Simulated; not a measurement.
## Al₃₂As: molecular dynamics (part 1 of 3)

Al₃₂As (defect cell, 33 atoms in the cell), computed with DFT PBE-D3(BJ), scalar-relativistic, plane waves, PAW, PAW set soft_1, no spin polarisation.

It belongs to a series of runs on one base structure; here: dynamics from the start.

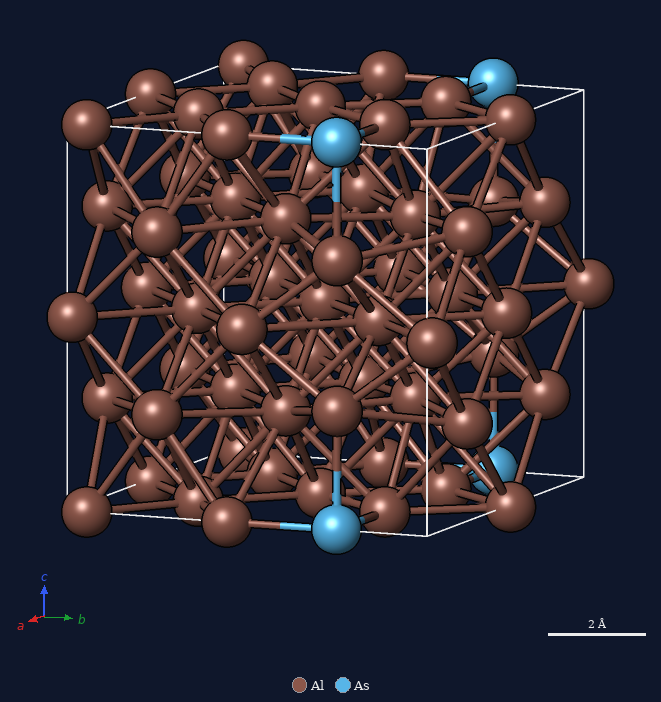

**Figure 1.** The starting structure (ball-and-stick view of the cell of the calculation, seen slightly off an axis). An atom can appear more than once, as a periodic image.

Summary

```csv
quantity,value
outcome,finished
mean temperature over the second half,1505 K
trajectory,"140 steps, 280 fs"
ensemble,nve
temperature in the input,3000.0 K
time step,2 fs
electrons treated,111
potential energy (free energy of the electrons) (last step),−22060.2894 eV
Fermi energy (last step),8.250 eV
largest force (length of the vector) (last step),3.171 eV/Å
hardware,"2 threads of Intel Xeon @ 2.50GHz (Skylake/Cascade Lake), 12 GiB of memory available, shared host"
wall time,17 min (CPU time 33 min)
peak memory,1.3 GiB
```

Notes

So short a trajectory is not equilibrated.

Input file
```yaml
crystal:
  lattice:
    - [8.1, 0.0, 0.0]
    - [0.0, 8.1, 0.0]
    - [0.0, 0.0, 8.1]
  atoms:
    - { symbol: Al, position: [0.50012908, 0.01421618, 0.0001755] }
    - { symbol: Al, position: [0.73574101, 0.24978562, 0.00017696] }
    - { symbol: Al, position: [0.74813606, 0.00179656, 0.25201455] }
    - { symbol: Al, position: [-0.00019205, 0.05476404, -0.00020266] }
    - { symbol: Al, position: [0.26413376, 0.24978423, 0.00017894] }
    - { symbol: Al, position: [0.50013051, 0.48582247, 0.00018098] }
    - { symbol: Al, position: [0.69507939, 0.7501776, -0.00020104] }
    - { symbol: Al, position: [0.25192474, 0.00178993, 0.25201162] }
    - { symbol: Al, position: [0.49999864, 0.24994446, 0.25338718] }
    - { symbol: Al, position: [0.74814428, 0.49800832, 0.25201304] }
    - { symbol: Al, position: [0.4999971, 0.00319005, 0.5000661] }
    - { symbol: Al, position: [0.74674941, 0.2499468, 0.50006662] }
    - { symbol: Al, position: [0.74812927, 0.00180521, 0.7482152] }
    - { symbol: Al, position: [-0.0001903, 0.44403832, -0.00019774] }
    - { symbol: Al, position: [0.30580685, 0.75017527, -0.00019827] }
    - { symbol: Al, position: [7.471e-05, 0.24978318, 0.26417709] }
    - { symbol: Al, position: [0.25191902, 0.498013, 0.25200869] }
    - { symbol: Al, position: [0.50013063, 0.74984783, 0.26417941] }
    - { symbol: Al, position: [7.228e-05, 0.01421547, 0.50025136] }
    - { symbol: Al, position: [0.25329963, 0.24994498, 0.50006877] }
    - { symbol: Al, position: [0.49999854, 0.49663282, 0.50006912] }
    - { symbol: Al, position: [0.73574155, 0.74985173, 0.50025357] }
    - { symbol: Al, position: [0.25192801, 0.00179948, 0.74822123] }
    - { symbol: Al, position: [0.49999696, 0.24994744, 0.74682827] }
    - { symbol: Al, position: [0.74813497, 0.49800614, 0.74822315] }
    - { symbol: Al, position: [-0.00019014, 0.75017462, 0.30606062] }
    - { symbol: Al, position: [7.445e-05, 0.4858253, 0.50025609] }
    - { symbol: Al, position: [0.26413324, 0.74985006, 0.50025519] }
    - { symbol: Al, position: [7.21e-05, 0.24978801, 0.73578593] }
    - { symbol: Al, position: [0.25192533, 0.49800918, 0.74822986] }
    - { symbol: Al, position: [0.50012892, 0.74985337, 0.73578577] }
    - { symbol: Al, position: [-0.00019218, 0.75017943, 0.69533748] }
    - { symbol: As, position: [0.00073246, 0.7490216, 0.00114071] }
basis:
  ecutwfc: 420.0
kpoints:
  mp_grid: { grid: [2, 2, 2] }
hamiltonian:
  xc: pbe
  dispersion: d3bj
  pseudopotentials: { kind: paw, paw: { folder: soft_1 } }
scf:
  occupations: { method: fermi_dirac, width: 0.05 }
  lower_state_search: "off"
md:
  timestep: 2
  n_steps: 140
  ensemble: nve
  temperature: 3000.0
  initial_velocities: maxwell_boltzmann
  seed: 142593
```

Launch command:
```bash
dft run input.yaml --threads 2 --pin off --max-ram 5120MiB --backend cpu --events-out ev --progress --plain --runs-dir out
```

Output
```
Warning: md: disabling space-group detection — thermal motion breaks the input geometry's symmetry, so no spatial operation reduces the k-mesh or symmetrises the density; time reversal is kept, so that k and −k are solved as one point where they differ and the mesh holds both, and exact exchange and, on two spinor components, a DFT+U term hold to it where the run has them: on two components no moment then forms, and a state that bears one, which a typed moment (crystal.atoms[].spin; refused beside efield: under a hybrid functional) reaches, can lie lower, under hf by electronvolts; crystal.symmetry.detect: false (a key that needs symmetry detection or time reversal refuses this as the deck is read) with time_reversal: false beside it drops time reversal too
Engine: dft, x86_64-unknown-linux-gnu
Pseudopotentials: kind: paw
Pseudopotential: Al, paw, valence charge 3, recommended cutoff 420 eV (normal), [file]
Pseudopotential: As, paw, valence charge 15, recommended cutoff 420 eV (normal), [file]
Functional definition: PBE
  parameter kappa = 0.804
  parameter beta = 0.06672455060314922
  exchange = pbe_x(kappa = kappa, mu = beta*pi^2/3)
  correlation = pbe_c(beta = beta)
Crystal: 33 atoms, lattice volume = 531.441 Å³
Basis set: ecut = 420 eV, 10395 PW (Γ), exchange–correlation on 120×120×120 points (8 copies of the dense FFT grid, shifted against one another)
Bands: 89, of which v1, the nominal top of the filled ones, is band 56 counted from 1 (55 counted from 0)
Symmetry: 1 space group operations
k-points: 8
Non-local potential: Al, projectors of the file, l = 0: 2, l = 1: 2, l = 2: 1
Non-local potential: As, projectors of the file, l = 0: 2, l = 1: 2, l = 2: 3, l = 3: 1
PAW form: soft (Blöchl's): semilocal exchange-correlation on the pseudo side does not see the compensation charge
PAW one-centre angular grid: Al, 110 points (default); XC on 64 Gauss nodes
PAW one-centre angular grid: As, 590 points (default); XC on 64 Gauss nodes
Initial density: superposition of atomic densities (chi_scale 0.1, normalization cell, long waves kept (reshape's long-wave potential 0.22 eV rms))
Initial wavefunctions: pseudopotential atomic-orbital guess
Functional: x = pbe(κ = 0.804, μ = 0.2195149727645171), c = pbe(β = 0.06672455060314922)
SCF iter   1: F=—  HF=-22071.959225 eV  |F-HF|=—  |Δ(HF+E_count)|=         —  Δρ=3.33e-2  dr2=2.89e1  ethr=3.10e-3  ⟨swp⟩=5.5  Hψ=3168  notcnv=0  defer=34
preconditioner: auto → Kerker (q_TF=auto, 2.102 Å⁻¹)  [metal: Δε(μ)=0.033 eV  Ē_g=7.035 eV  σ=0.050 eV  W_gap=0.16  n_scr=80 (ndim 8)  ℏωp=16.2 eV  f_vac=0.000  D(μ)=16.04/eV (n_scr^D=122)]
SCF iter   2: F=—  HF=-22068.390128 eV  |F-HF|=—  |Δ(HF+E_count)|=    3.57e0  Δρ=1.96e-2  dr2=8.51e0  ethr=3.10e-3  ⟨swp⟩=3.0  Hψ=1434  notcnv=0  defer=137
preconditioner: auto → Resta (q_TF=auto, 2.102 Å⁻¹)  ε∞=6.3  [insulator: Δε(μ)=0.178 eV  Ē_g=7.048 eV  σ=0.050 eV  W_gap=0.59  n_scr=80 (ndim 8)  ℏωp=16.2 eV  f_vac=0.000  D(μ)=11.79/eV (n_scr^D=80)  ε∞_Penn≈6.3]
SCF iter   3: F=—  HF=-22066.672915 eV  |F-HF|=—  |Δ(HF+E_count)|=    1.72e0  Δρ=3.80e-3  dr2=1.13e-1  ethr=3.10e-3  ⟨swp⟩=3.0  Hψ=1185  notcnv=0  defer=137
SCF iter   4: F=—  HF=-22066.564550 eV  |F-HF|=—  |Δ(HF+E_count)|=   1.08e-1  Δρ=1.69e-3  dr2=1.69e-2  ethr=1.02e-4  ⟨swp⟩=3.0  Hψ=1457  notcnv=0  defer=147
SCF iter   5: F=—  HF=-22066.559393 eV  |F-HF|=—  |Δ(HF+E_count)|=   5.16e-3  Δρ=2.54e-4  dr2=5.09e-4  ethr=1.53e-5  ⟨swp⟩=2.0  Hψ=1036  notcnv=0  defer=147
SCF iter   6: F=—  HF=-22066.559201 eV  |F-HF|=—  |Δ(HF+E_count)|=   1.92e-4  Δρ=6.17e-5  dr2=2.66e-5  ethr=4.59e-7  ⟨swp⟩=2.0  Hψ=997  notcnv=0  defer=147
SCF iter   7: F=—  HF=-22066.558827 eV  |F-HF|=—  |Δ(HF+E_count)|=   3.74e-4  Δρ=1.48e-5  dr2=2.91e-6  ethr=2.39e-8  ⟨swp⟩=2.0  Hψ=1009  notcnv=0  defer=147
SCF iter   8: F=—  HF=-22066.558826 eV  |F-HF|=—  |Δ(HF+E_count)|=   6.12e-7  Δρ=4.24e-6  dr2=4.59e-7  ethr=2.62e-9  ⟨swp⟩=2.0  Hψ=1007  notcnv=0  defer=147
SCF iter   9: F=-22066.558826 eV  HF=-22066.558826 eV  |F-HF|=6.37e-10  |Δ(HF+E_count)|=   6.63e-8  Δρ=7.10e-7  dr2=2.94e-9  ethr=2.97e-11  ⟨swp⟩=3.0  Hψ=2229  notcnv=0
SCF 1 converged in 9 iterations: F = -22066.558826 eV  dr2 = 2.94e-9
  greatest PAW one-centre occupation: 0.999 electrons in one spin orbital (limit 2), on the As atom at site 32 (counted from 0), in its partial waves of l = 2
md step     0: t =     0.00 fs  T =  3000.0 K  F+E_penalty+E_count = -22066.55882587 eV  E_kin = 12.408960 eV  conserved = -22054.14986597 eV  (9 SCF iters)
Initial density: handed on by an earlier stage of this run
Initial wavefunctions: those handed on with the density
iter 1 solved again at ethr=8.03e-5 eV; its pass at ethr=3.10e-3 eV (dr2=8.91e-2 eV) is discarded
SCF iter   1: F=—  HF=-22066.456124 eV  |F-HF|=—  |Δ(HF+E_count)|=         —  Δρ=2.12e-3  dr2=8.98e-2  ethr=8.03e-5  ⟨swp⟩=5.0  Hψ=3633  notcnv=0  defer=3
preconditioner: auto → Kerker (q_TF=auto, 2.102 Å⁻¹)  [metal: Δε(μ)=0.087 eV  Ē_g=7.048 eV  σ=0.050 eV  W_gap=0.39  n_scr=80 (ndim 8)  ℏωp=16.2 eV  f_vac=0.000  D(μ)=7.45/eV (n_scr^D=32)]
SCF iter   2: F=—  HF=-22066.441008 eV  |F-HF|=—  |Δ(HF+E_count)|=   1.51e-2  Δρ=1.23e-3  dr2=2.90e-2  ethr=8.03e-5  ⟨swp⟩=1.6  Hψ=726  notcnv=0  defer=2
SCF iter   3: F=—  HF=-22066.434237 eV  |F-HF|=—  |Δ(HF+E_count)|=   6.77e-3  Δρ=1.46e-4  dr2=1.09e-4  ethr=2.61e-5  ⟨swp⟩=2.8  Hψ=1066  notcnv=0  defer=2
SCF iter   4: F=—  HF=-22066.434231 eV  |F-HF|=—  |Δ(HF+E_count)|=   6.49e-6  Δρ=5.53e-5  dr2=2.08e-5  ethr=9.83e-8  ⟨swp⟩=2.1  Hψ=1157  notcnv=0  defer=2
SCF iter   5: F=—  HF=-22066.433883 eV  |F-HF|=—  |Δ(HF+E_count)|=   3.48e-4  Δρ=1.90e-5  dr2=2.11e-6  ethr=1.88e-8  ⟨swp⟩=2.0  Hψ=1118  notcnv=0  defer=2
SCF iter   6: F=—  HF=-22066.433883 eV  |F-HF|=—  |Δ(HF+E_count)|=   1.50e-7  Δρ=4.52e-6  dr2=2.39e-7  ethr=1.90e-9  ⟨swp⟩=2.4  Hψ=1078  notcnv=0  defer=2
SCF iter   7: F=-22066.433883 eV  HF=-22066.433883 eV  |F-HF|=3.27e-11  |Δ(HF+E_count)|=   4.66e-8  Δρ=8.86e-7  dr2=2.42e-9  ethr=2.97e-11  ⟨swp⟩=4.0  Hψ=1926  notcnv=0
SCF 2 converged in 7 iterations: F = -22066.433883 eV  dr2 = 2.42e-9
md step     1: t =     2.00 fs  T =  2970.1 K  F+E_penalty+E_count = -22066.43388264 eV  E_kin = 12.285306 eV  conserved = -22054.14857707 eV  (7 SCF iters)
[... from here on the SCF iterations and repeated set-up lines of each step are left out, up to the last step ...]
md step     2: t =     4.00 fs  T =  2889.9 K  F+E_penalty+E_count = -22066.10055971 eV  E_kin = 11.953551 eV  conserved = -22054.14700877 eV  (7 SCF iters)
md step     3: t =     6.00 fs  T =  2765.1 K  F+E_penalty+E_count = -22065.58238902 eV  E_kin = 11.437381 eV  conserved = -22054.14500834 eV  (7 SCF iters)
md step     4: t =     8.00 fs  T =  2603.1 K  F+E_penalty+E_count = -22064.91001435 eV  E_kin = 10.767276 eV  conserved = -22054.14273882 eV  (7 SCF iters)
md step     5: t =    10.00 fs  T =  2412.5 K  F+E_penalty+E_count = -22064.11927501 eV  E_kin = 9.978926 eV  conserved = -22054.14034892 eV  (5 SCF iters)
md step     6: t =    12.00 fs  T =  2202.8 K  F+E_penalty+E_count = -22063.24928142 eV  E_kin = 9.111453 eV  conserved = -22054.13782844 eV  (4 SCF iters)
md step     7: t =    14.00 fs  T =  1984.1 K  F+E_penalty+E_count = -22062.34214009 eV  E_kin = 8.207002 eV  conserved = -22054.13513852 eV  (4 SCF iters)
md step     8: t =    16.00 fs  T =  1767.4 K  F+E_penalty+E_count = -22061.44298342 eV  E_kin = 7.310694 eV  conserved = -22054.13228928 eV  (4 SCF iters)
md step     9: t =    18.00 fs  T =  1564.0 K  F+E_penalty+E_count = -22060.59889492 eV  E_kin = 6.469395 eV  conserved = -22054.12949964 eV  (5 SCF iters)
md step    10: t =    20.00 fs  T =  1384.8 K  F+E_penalty+E_count = -22059.85518755 eV  E_kin = 5.728038 eV  conserved = -22054.12714948 eV  (7 SCF iters)
md step    11: t =    22.00 fs  T =  1238.8 K  F+E_penalty+E_count = -22059.24965107 eV  E_kin = 5.124042 eV  conserved = -22054.12560882 eV  (3 SCF iters)
md step    12: t =    24.00 fs  T =  1131.9 K  F+E_penalty+E_count = -22058.80698613 eV  E_kin = 4.681871 eV  conserved = -22054.12511482 eV  (3 SCF iters)
md step    13: t =    26.00 fs  T =  1066.1 K  F+E_penalty+E_count = -22058.53530470 eV  E_kin = 4.409603 eV  conserved = -22054.12570193 eV  (3 SCF iters)
md step    14: t =    28.00 fs  T =  1039.2 K  F+E_penalty+E_count = -22058.42564873 eV  E_kin = 4.298447 eV  conserved = -22054.12720128 eV  (4 SCF iters)
md step    15: t =    30.00 fs  T =  1045.7 K  F+E_penalty+E_count = -22058.45450426 eV  E_kin = 4.325198 eV  conserved = -22054.12930633 eV  (3 SCF iters)
md step    16: t =    32.00 fs  T =  1077.5 K  F+E_penalty+E_count = -22058.58845838 eV  E_kin = 4.456800 eV  conserved = -22054.13165801 eV  (3 SCF iters)
md step    17: t =    34.00 fs  T =  1125.6 K  F+E_penalty+E_count = -22058.78972775 eV  E_kin = 4.655802 eV  conserved = -22054.13392551 eV  (4 SCF iters)
md step    18: t =    36.00 fs  T =  1181.1 K  F+E_penalty+E_count = -22059.02131236 eV  E_kin = 4.885448 eV  conserved = -22054.13586438 eV  (4 SCF iters)
md step    19: t =    38.00 fs  T =  1236.3 K  F+E_penalty+E_count = -22059.25092243 eV  E_kin = 5.113591 eV  conserved = -22054.13733118 eV  (4 SCF iters)
md step    20: t =    40.00 fs  T =  1285.0 K  F+E_penalty+E_count = -22059.45343256 eV  E_kin = 5.315173 eV  conserved = -22054.13825933 eV  (7 SCF iters)
md step    21: t =    42.00 fs  T =  1323.3 K  F+E_penalty+E_count = -22059.61206364 eV  E_kin = 5.473419 eV  conserved = -22054.13864435 eV  (3 SCF iters)
md step    22: t =    44.00 fs  T =  1349.0 K  F+E_penalty+E_count = -22059.71854159 eV  E_kin = 5.580001 eV  conserved = -22054.13854030 eV  (3 SCF iters)
md step    23: t =    46.00 fs  T =  1362.1 K  F+E_penalty+E_count = -22059.77233105 eV  E_kin = 5.634276 eV  conserved = -22054.13805528 eV  (4 SCF iters)
md step    24: t =    48.00 fs  T =  1364.0 K  F+E_penalty+E_count = -22059.77906760 eV  E_kin = 5.641736 eV  conserved = -22054.13733169 eV  (4 SCF iters)
md step    25: t =    50.00 fs  T =  1356.7 K  F+E_penalty+E_count = -22059.74847141 eV  E_kin = 5.611951 eV  conserved = -22054.13652046 eV  (3 SCF iters)
md step    26: t =    52.00 fs  T =  1343.3 K  F+E_penalty+E_count = -22059.69210654 eV  E_kin = 5.556354 eV  conserved = -22054.13575274 eV  (3 SCF iters)
md step    27: t =    54.00 fs  T =  1326.3 K  F+E_penalty+E_count = -22059.62131673 eV  E_kin = 5.486185 eV  conserved = -22054.13513215 eV  (4 SCF iters)
md step    28: t =    56.00 fs  T =  1308.1 K  F+E_penalty+E_count = -22059.54557335 eV  E_kin = 5.410843 eV  conserved = -22054.13473011 eV  (4 SCF iters)
md step    29: t =    58.00 fs  T =  1290.2 K  F+E_penalty+E_count = -22059.47134428 eV  E_kin = 5.336767 eV  conserved = -22054.13457696 eV  (3 SCF iters)
md step    30: t =    60.00 fs  T =  1273.3 K  F+E_penalty+E_count = -22059.40154348 eV  E_kin = 5.266879 eV  conserved = -22054.13466440 eV  (7 SCF iters)
md step    31: t =    62.00 fs  T =  1257.3 K  F+E_penalty+E_count = -22059.33562892 eV  E_kin = 5.200695 eV  conserved = -22054.13493403 eV  (3 SCF iters)
md step    32: t =    64.00 fs  T =  1241.5 K  F+E_penalty+E_count = -22059.27040267 eV  E_kin = 5.135110 eV  conserved = -22054.13529292 eV  (3 SCF iters)
md step    33: t =    66.00 fs  T =  1224.7 K  F+E_penalty+E_count = -22059.20145998 eV  E_kin = 5.065838 eV  conserved = -22054.13562170 eV  (3 SCF iters)
md step    34: t =    68.00 fs  T =  1206.2 K  F+E_penalty+E_count = -22059.12505053 eV  E_kin = 4.989262 eV  conserved = -22054.13578890 eV  (3 SCF iters)
md step    35: t =    70.00 fs  T =  1185.7 K  F+E_penalty+E_count = -22059.03992816 eV  E_kin = 4.904230 eV  conserved = -22054.13569817 eV  (3 SCF iters)
md step    36: t =    72.00 fs  T =  1163.7 K  F+E_penalty+E_count = -22058.94866303 eV  E_kin = 4.813339 eV  conserved = -22054.13532417 eV  (3 SCF iters)
md step    37: t =    74.00 fs  T =  1141.9 K  F+E_penalty+E_count = -22058.85790210 eV  E_kin = 4.723166 eV  conserved = -22054.13473637 eV  (3 SCF iters)
md step    38: t =    76.00 fs  T =  1122.5 K  F+E_penalty+E_count = -22058.77728616 eV  E_kin = 4.643199 eV  conserved = -22054.13408680 eV  (3 SCF iters)
md step    39: t =    78.00 fs  T =  1108.1 K  F+E_penalty+E_count = -22058.71715908 eV  E_kin = 4.583590 eV  conserved = -22054.13356954 eV  (4 SCF iters)
md step    40: t =    80.00 fs  T =  1100.6 K  F+E_penalty+E_count = -22058.68572144 eV  E_kin = 4.552375 eV  conserved = -22054.13334682 eV  (7 SCF iters)
md step    41: t =    82.00 fs  T =  1100.8 K  F+E_penalty+E_count = -22058.68666613 eV  E_kin = 4.553183 eV  conserved = -22054.13348319 eV  (4 SCF iters)
md step    42: t =    84.00 fs  T =  1108.3 K  F+E_penalty+E_count = -22058.71820593 eV  E_kin = 4.584267 eV  conserved = -22054.13393853 eV  (3 SCF iters)
md step    43: t =    86.00 fs  T =  1121.6 K  F+E_penalty+E_count = -22058.77370423 eV  E_kin = 4.639103 eV  conserved = -22054.13460083 eV  (4 SCF iters)
md step    44: t =    88.00 fs  T =  1138.2 K  F+E_penalty+E_count = -22058.84347482 eV  E_kin = 4.708162 eV  conserved = -22054.13531317 eV  (3 SCF iters)
md step    45: t =    90.00 fs  T =  1155.9 K  F+E_penalty+E_count = -22058.91724125 eV  E_kin = 4.781338 eV  conserved = -22054.13590285 eV  (4 SCF iters)
md step    46: t =    92.00 fs  T =  1172.7 K  F+E_penalty+E_count = -22058.98677313 eV  E_kin = 4.850552 eV  conserved = -22054.13622087 eV  (4 SCF iters)
```
